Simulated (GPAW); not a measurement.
**A Ag chain with a P atom bridging one bond: relaxation, then transmission at several levels**

Aim: the conductance of a Ag chain with a P atom bridging one bond after relaxation, and whether geometry, basis or functional moves it most.

Method: GPAW LCAO, PAW setups; relaxation of the junction within the symmetry of its start, lead ends held, in the first sound run; inputs show where later runs differ, in GPAW 26.7.0.

### 1. Starting point

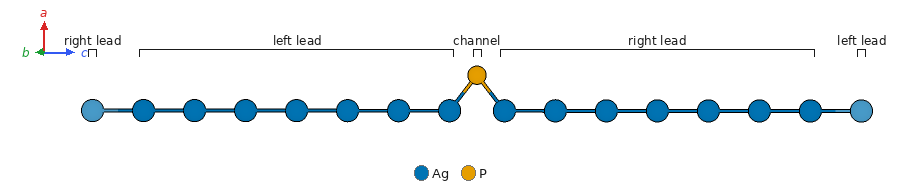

The cell as given, from the side, with the c axis across the page (silver blue, phosphorus orange). Some periodic images of atoms are drawn too.

The cell holds 15 atoms: 14 Ag and 1 P. Its edges and angles: a = 9.000 Å, b = 9.000 Å, c = 37.440 Å, α = 90.0°, β = 90.0°, γ = 90.0°. Regions: left lead, 7 atoms (7 Ag); channel, 1 atom (1 P); right lead, 7 atoms (7 Ag). Vacuum lies along a and b. The structure is stacked along c, and the current runs across the ab planes.

### 2. Relaxation

Transmission follows bond lengths closely, so the atoms between the held lead ends are relaxed first, within whatever symmetry the start has.

run.py

```python
import json
from ase import Atoms
from ase.constraints import FixAtoms
from ase.optimize import BFGS
from gpaw import GPAW, FermiDirac

device = Atoms(
    ['Ag', 'Ag', 'Ag', 'Ag', 'Ag', 'Ag', 'Ag', 'P', 'Ag', 'Ag', 'Ag', 'Ag', 'Ag', 'Ag', 'Ag'],
    positions=[
        [4.50000, 4.50000, 1.33000],
        [4.50000, 4.50000, 3.99000],
        [4.50000, 4.50000, 6.65000],
        [4.50000, 4.50000, 9.31000],
        [4.50000, 4.50000, 11.97000],
        [4.50000, 4.50000, 14.63000],
        [4.50000, 4.50000, 17.29000],
        [6.33526, 4.50000, 18.72000],
        [4.50000, 4.50000, 20.15000],
        [4.50000, 4.50000, 22.81000],
        [4.50000, 4.50000, 25.47000],
        [4.50000, 4.50000, 28.13000],
        [4.50000, 4.50000, 30.79000],
        [4.50000, 4.50000, 33.45000],
        [4.50000, 4.50000, 36.11000]],
    cell=[[9.0, 0.0, 0.0], [0.0, 9.0, 0.0], [0.0, 0.0, 37.44]],
    pbc=True)

device.set_constraint(FixAtoms([0, 1, 2, 3, 4, 5, 9, 10, 11, 12, 13, 14]))
device.calc = GPAW(mode='lcao', basis='dzp', xc='PBE', h=0.18,
                   kpts={'size': (1, 1, 2), 'gamma': True},
                   symmetry={'tolerance': 1e-3, 'extra_ids': [1, 1, 1, 1, 1, 1, 0, 0, 0, 1, 1, 1, 1, 1, 1]},
                   occupations=FermiDirac(0.1), maxiter=250,
                   mixer=dict(beta=0.1, nmaxold=8, weight=100.0),
                   convergence=dict(density=0.0001), txt='relax.txt')
path = []
opt = BFGS(device, maxstep=0.15)
opt.attach(lambda: path.append((device.get_potential_energy(), device.positions.tolist(), device.get_forces().tolist())))
relaxed = bool(opt.run(fmax=0.05, steps=50))
json.dump(dict(relaxed=relaxed, path=path, positions=device.positions.tolist(), moments=device.get_magnetic_moments().tolist(),
               forces=device.get_forces(apply_constraint=False).tolist()), open('result.json', 'w'))
```

Launch:

```bash
> OMP_NUM_THREADS=1 OPENBLAS_NUM_THREADS=1 python run.py
```

Output:

```text
Step          Energy          fmax
BFGS:    0      -16.533513        0.193646
BFGS:    1      -16.534807        0.180066
BFGS:    2      -16.534268        0.447880
BFGS:    3      -16.539025        0.165359
BFGS:    4      -16.539763        0.184760
BFGS:    5      -16.539321        0.271794
BFGS:    6      -16.543484        0.122310
BFGS:    7      -16.544696        0.122454
BFGS:    8      -16.543841        0.426526
BFGS:    9      -16.547625        0.287899
BFGS:   10      -16.550887        0.172454
BFGS:   11      -16.556637        0.223404
BFGS:   12      -16.564904        0.693671
BFGS:   13      -16.614156        0.503937
BFGS:   14      -16.627191        0.447495
BFGS:   15      -16.648650        0.470698
BFGS:   16      -16.675055        0.510391
BFGS:   17      -16.701450        0.532382
BFGS:   18      -16.726199        0.524031
BFGS:   19      -16.747875        0.453198
BFGS:   20      -16.767671        0.279523
BFGS:   21      -16.773115        0.099599
BFGS:   22      -16.775324        0.098877
BFGS:   23      -16.778149        0.045685
```

Elapsed: 25 min, on 1 thread of Arm Neoverse V1, shared host; peak memory 1.9 GiB.

Step by step (22 of 24):

```csv
step,energy less that of the first step (eV),largest force (eV/Å)
1,0.0000,0.1936
2,-0.0013,0.1801
3,-0.0008,0.4479
4,-0.0056,0.1654
5,-0.0064,0.1848
6,-0.0065,0.2718
8,-0.0119,0.1225
9,-0.0114,0.4265
10,-0.0151,0.2879
11,-0.0184,0.1725
12,-0.0245,0.2234
13,-0.0338,0.6937
14,-0.0839,0.5039
15,-0.0968,0.4475
16,-0.1184,0.4707
17,-0.1454,0.5104
19,-0.1977,0.5240
20,-0.2199,0.4532
21,-0.2402,0.2795
22,-0.2460,0.0996
23,-0.2482,0.0989
24,-0.2512,0.0457
```

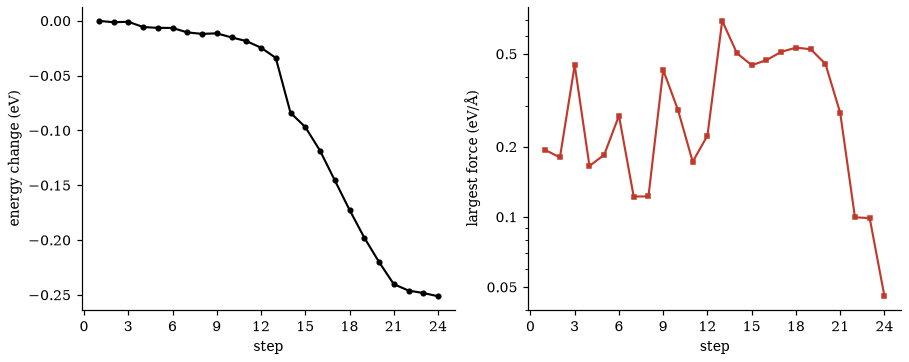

Energy and largest force along the relaxation.

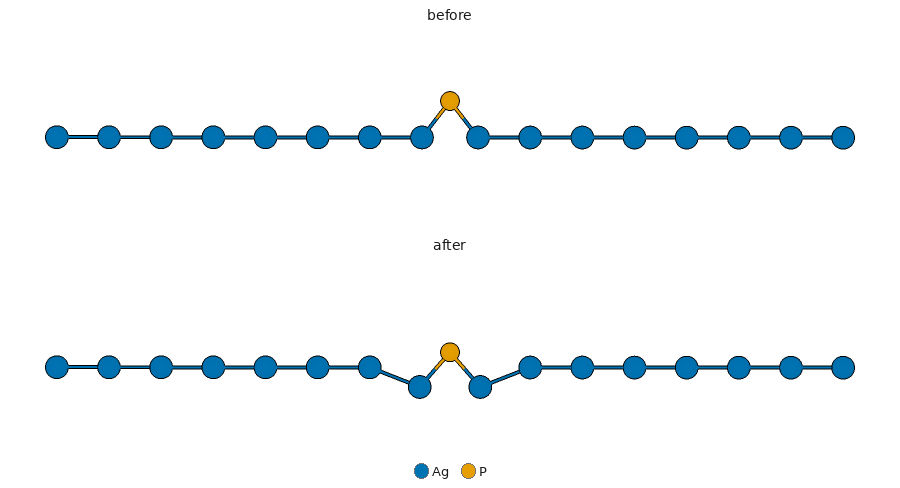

The structure before and after the relaxation, drawn at the same scale.

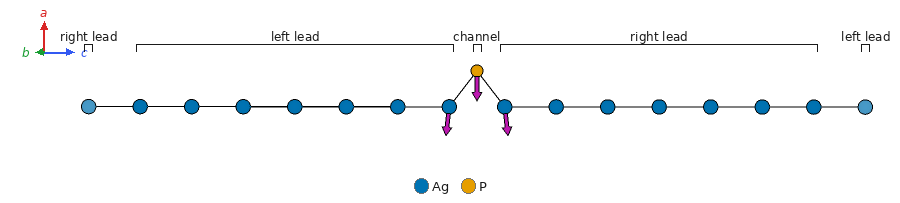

Displacements in the relaxation, exaggerated; the longest in the cell stands for 1.07 Å. Some periodic images of atoms are drawn too.

The atoms that moved most (Å):

```csv
atom,dx,dy,dz,length
P8,-1.071,0.000,0.000,1.071
Ag9,-0.984,0.000,0.114,0.990
Ag7,-0.984,0.000,-0.114,0.990
```

Final coordinates:

```cif
data_structure
_symmetry_space_group_name_H-M 'P 1'
_symmetry_Int_Tables_number 1
_cell_length_a 9.0000
_cell_length_b 9.0000
_cell_length_c 37.4400
_cell_angle_alpha 90.000
_cell_angle_beta 90.000
_cell_angle_gamma 90.000
_cell_volume 3032.64
loop_
_atom_site_label
_atom_site_type_symbol
_atom_site_fract_x
_atom_site_fract_y
_atom_site_fract_z
_atom_site_occupancy
Ag1 Ag 0.50000 0.50000 0.03552 1
Ag2 Ag 0.50000 0.50000 0.10657 1
Ag3 Ag 0.50000 0.50000 0.17762 1
Ag4 Ag 0.50000 0.50000 0.24866 1
Ag5 Ag 0.50000 0.50000 0.31971 1
Ag6 Ag 0.50000 0.50000 0.39076 1
Ag7 Ag 0.39068 0.50000 0.45875 1
P8 P 0.58492 0.50000 0.50000 1
Ag9 Ag 0.39068 0.50000 0.54125 1
Ag10 Ag 0.50000 0.50000 0.60924 1
Ag11 Ag 0.50000 0.50000 0.68029 1
Ag12 Ag 0.50000 0.50000 0.75134 1
Ag13 Ag 0.50000 0.50000 0.82238 1
Ag14 Ag 0.50000 0.50000 0.89343 1
Ag15 Ag 0.50000 0.50000 0.96448 1
```

The relaxation lowered the energy of the cell by 0.251 eV (energies extrapolated to zero smearing; the optimiser's log prints free energies). The largest force left on a free atom is 0.046 eV/Å.

### 3. Double-zeta polarised basis

The script solves lead and junction separately, takes H and S in the orbital basis, and joins semi-infinite leads through their self-energies; the dzp basis is the working standard.

This step: GPAW LCAO, PAW setups; Landauer transmission from Green's functions with principal layers (ASE), zero bias (GPAW 26.7.0).

run.py

```python
import json
import numpy as np
from ase import Atoms
from ase.transport.calculators import TransportCalculator
from gpaw import GPAW, FermiDirac
from gpaw.lcao.tools import get_lcao_hamiltonian
from scipy.linalg import eigh

# The junction with lead layers at both ends, along the third cell vector
device = Atoms(
    ['Ag', 'Ag', 'Ag', 'Ag', 'Ag', 'Ag', 'Ag', 'P', 'Ag', 'Ag', 'Ag', 'Ag', 'Ag', 'Ag', 'Ag'],
    positions=[
        [4.50000, 4.50000, 1.33000],
        [4.50000, 4.50000, 3.99000],
        [4.50000, 4.50000, 6.65000],
        [4.50000, 4.50000, 9.31000],
        [4.50000, 4.50000, 11.97000],
        [4.50000, 4.50000, 14.63000],
        [3.51615, 4.50000, 17.17555],
        [5.26424, 4.50000, 18.72000],
        [3.51615, 4.50000, 20.26445],
        [4.50000, 4.50000, 22.81000],
        [4.50000, 4.50000, 25.47000],
        [4.50000, 4.50000, 28.13000],
        [4.50000, 4.50000, 30.79000],
        [4.50000, 4.50000, 33.45000],
        [4.50000, 4.50000, 36.11000]],
    cell=[[9.0, 0.0, 0.0], [0.0, 9.0, 0.0], [0.0, 0.0, 37.44]],
    pbc=True)

# One principal layer of the lead: the first 4 atoms of the device
lead = Atoms(
    ['Ag', 'Ag', 'Ag', 'Ag'],
    positions=[
        [4.50000, 4.50000, 1.33000],
        [4.50000, 4.50000, 3.99000],
        [4.50000, 4.50000, 6.65000],
        [4.50000, 4.50000, 9.31000]],
    cell=[[9.0, 0.0, 0.0], [0.0, 9.0, 0.0], [0.0, 0.0, 10.64]],
    pbc=True)

settings = dict(mode='lcao', basis='dzp', xc='PBE', h=0.2,
                occupations=FermiDirac(0.1), maxiter=250,
                mixer=dict(beta=0.1, nmaxold=8, weight=100.0),
                convergence=dict(density=0.0001))
energies = np.arange(-2, 2 + 1e-9, 0.025)
eta = 0.0001
n1, n2 = 1, 1
# k and -k transmit alike, so half of the mesh across the current serves
mesh = [(i, j) for i in range(n1) for j in range(n2) if (i, j) <= (-i % n1, -j % n2)]
weights = np.array([1 if (i, j) == (-i % n1, -j % n2) else 2 for i, j in mesh]) / (n1 * n2)

# [... helper functions left out ...]
fermi_lead = ground_state(lead, (1, 1, 11), 'lead.txt')
fermi_device = ground_state(device, (1, 1, 2), 'device.txt')
# [... loop over the mesh left out, but for ...]
        # Shift the lead onto the potential of the device's first layer
        shift = ((H[:, 0, 0] - H0[:, 0, 0]) / S0[0, 0]).real.mean()
# [...]
kT = 8.617333e-5 * 300
bias = [0.1, 0.2, 0.5, 1.0, 1.5, 2.0]
# [... integrals and printing left out ...]
```

Output:

```text
basis functions: device 391, principal layer 108
Fermi level: lead -3.7843 eV, device -3.6717 eV; lead shifted by -0.0001 eV
largest coupling past the next layer 3.56e-05 eV, largest misfit of the first layer 0.054 eV
  E-E_F (eV)   T (one spin)  channels
    -2.000    5.4304e-02    3.0000
    -1.975    5.2011e-02    3.0000
    -1.950    4.9357e-02    3.0000
    -1.925    4.6301e-02    3.0000
    -1.900    4.2798e-02    3.0000
    -1.875    3.8799e-02    3.0000
    -1.850    3.4237e-02    3.0000
    -1.825    2.8982e-02    3.0000
    -1.800    2.2623e-02    3.0000
    -1.775    1.2096e-02    1.0000
    -1.750    1.1446e-02    1.0000
    -1.725    1.0125e-02    1.0000
    -1.700    8.4846e-03    1.0000
    -1.675    6.6055e-03    1.0000
    -1.650    4.5373e-03    1.0000
    -1.625    2.3138e-03    1.0000
[...]
1.825    2.4967e-01    1.0000
     1.850    2.5714e-01    1.0000
     1.875    2.6689e-01    1.0000
     1.900    2.7895e-01    1.0000
     1.925    2.9327e-01    1.0000
     1.950    3.0977e-01    1.0000
     1.975    3.2830e-01    1.0000
     2.000    3.4867e-01    1.0000
conductance at 300 K: 0.69963 G0 a cell; thermopower 1.105 uV/K
current from the zero-bias T(E) at 0.1 V: 5.417 uA
current from the zero-bias T(E) at 0.2 V: 10.812 uA
current from the zero-bias T(E) at 0.5 V: 26.66 uA
current from the zero-bias T(E) at 1.0 V: 51.099 uA
current from the zero-bias T(E) at 1.5 V: 72.2 uA
current from the zero-bias T(E) at 2.0 V: 87.961 uA
```

Wall time 1.9 min (1 thread); peak memory 1.4 GiB.

Numbers from this step:

| Property | Result |
| --- | --- |
| conductance | 0.6996 G₀ |
| largest coupling past the next principal layer | 3.56e-5 eV |
| largest misfit of the first principal layer | 0.05448 eV |
| shift that aligns the lead | -7.03e-5 eV |
| basis functions of the junction | 391 |
| basis functions of a principal layer | 108 |
| transmission at the Fermi level (one spin) | 0.7010 |
| open channels of the lead at the Fermi level (one spin) | 1 |

One spin. Table of transmission, zone mean by energy, zero at the Fermi level:

```csv
energy (eV),"transmission, zone mean"
-2.0000,0.0543
-1.7500,0.0114
-1.5000,3.5e-8
-1.2500,3.9e-8
-1.0000,0.111
-0.7500,0.438
-0.5000,0.598
-0.2500,0.687
-0.0750,0.706
0.0000,0.701
0.2500,0.647
0.5000,0.586
0.7500,0.545
1.0000,0.504
1.2500,0.429
1.5000,0.313
1.7500,0.240
2.0000,0.349
```

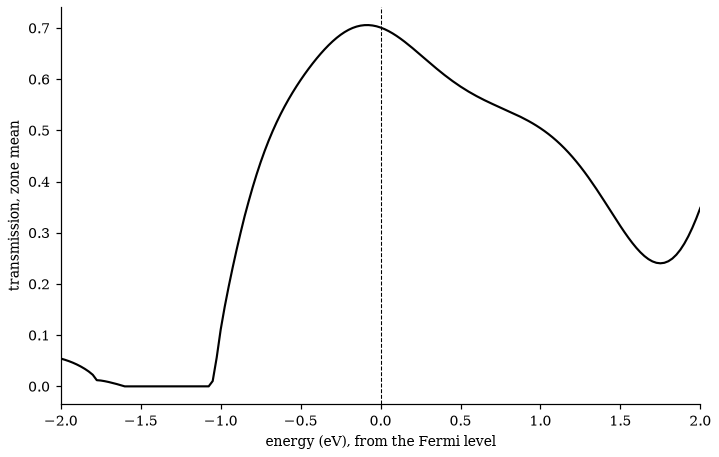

Transmission, zone mean against energy.

Crossings of the lead's bands, unfolded to its shortest repeat. Table of open channels, zone mean by energy, zero at the Fermi level:

```csv
energy (eV),"open channels, zone mean"
-2.000,3
-1.500,0
-1.000,1
-0.500,1
0.000,1
0.500,1
1.000,1
1.500,1
2.000,1
```

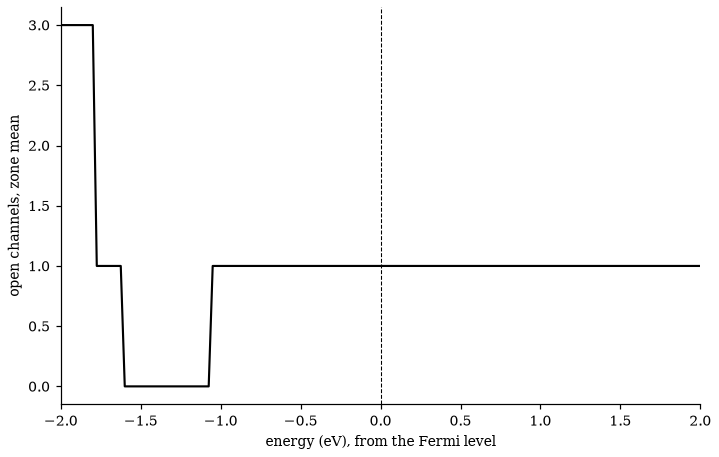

Open channels, zone mean against energy.

Not self-consistent under bias; the bias window is split evenly. The current through one cell, from the zero-bias transmission by bias:

```csv
bias (V),"current through one cell, from the zero-bias transmission (μA)"
0.100,5.42
0.200,10.8
0.500,26.7
1.000,51.1
1.500,72.2
2.000,88.0
```

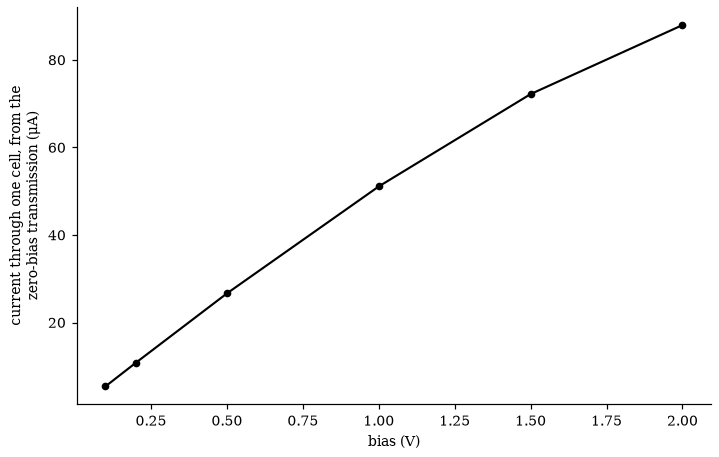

Current through one cell, from the zero-bias transmission against bias.

The transmission of the three most open eigenchannels by energy, zero at the Fermi level:

```csv
energy (eV),channel 1,channel 2,channel 3
-2.0000,0.0500,0.00240,0.00187
-1.7500,0.0114,3.3e-8,5.9e-12
-1.5000,3.5e-8,0,0
-1.2500,3.9e-8,0,0
-1.0000,0.111,2.9e-10,2.8e-11
-0.7500,0.438,2.7e-8,0
-0.5000,0.598,3.0e-8,0
-0.2500,0.687,3.1e-8,0
0.0000,0.701,3.2e-8,0
0.2500,0.647,3.2e-8,0
0.5000,0.586,3.3e-8,0
0.7500,0.545,3.3e-8,0
1.0000,0.504,3.3e-8,0
1.2500,0.429,3.3e-8,0
1.5000,0.313,3.4e-8,0
1.7500,0.240,3.6e-8,0
2.0000,0.349,3.6e-8,0
```

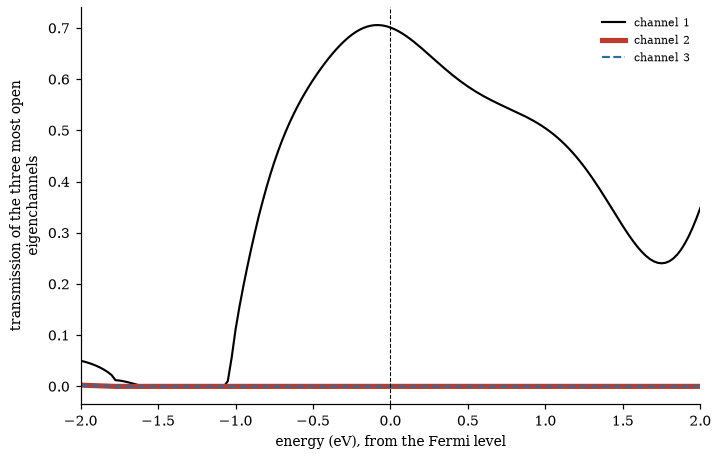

Transmission of the three most open eigenchannels, plotted against energy.

Couplings past the next layer reach 3.6e-5 eV, small enough to drop; the matrix elements of the cell's first layer differ from the bulk lead's by up to 0.054 eV. That layer keeps its own values in the calculation, and only beyond it is the lead taken as perfect. The Fermi levels of lead and junction count from different zeros of potential, one for each periodic cell; with both set to zero, the small remaining shift is what aligns them. By hand: G = 0.6996 × 77.48 μS = 54.2 μS, a resistance of 18.4 kΩ; at 0.1 V a linear junction would pass 5.42 μA, and the integral over the bias window gives 5.42 μA.

[end of part 1 of 3]

[Logs are printed without paths, hosts, clocks, repeated set-up lines and the standing remarks that a program may print on its own settings, such as how far it seeks lower states.]

[Hosts, paths, dates, database ids (printed as entryN), source tags and the programs' standing remarks are cut or masked in the printed files.]
